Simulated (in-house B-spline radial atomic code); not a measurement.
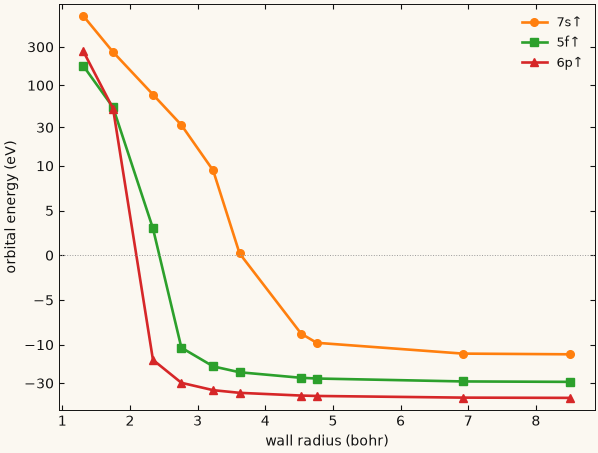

System: the Lr⁺ ion, configuration [Rn] 5f14 7s2. It is put inside a hard spherical wall of varying radius. The calculation used an in-house B-spline radial code at this level: scalar-relativistic (spin-free one-electron X2C) Hartree-Fock, spin-polarised, average of configuration, Fermi nucleus, hard spherical wall, basis-set limit. The plot shows the outer orbital energies (spin up), on a scale that is linear within ±10 eV and logarithmic beyond.

Q: How do the levels move, and do any cross?

A: The levels rise as the wall closes in: 7s↑ goes from −13.2 eV at 8.51 bohr to 727.9 eV at 1.31 bohr and passes zero between 4.53 and 3.62 bohr. On compression 5f↑ drops below 6p↑ between 1.75 and 1.31 bohr; the level of higher l rises less. The fastest to rise is 7s↑ (by 741.1 eV), the slowest 5f↑ (by 203.3 eV): the wall presses hardest on the most extended orbitals.

Time and hardware: 10 timed runs behind this took 0.22 to 0.33 s of wall time each (median 0.27 s), on one thread (processor not recorded).
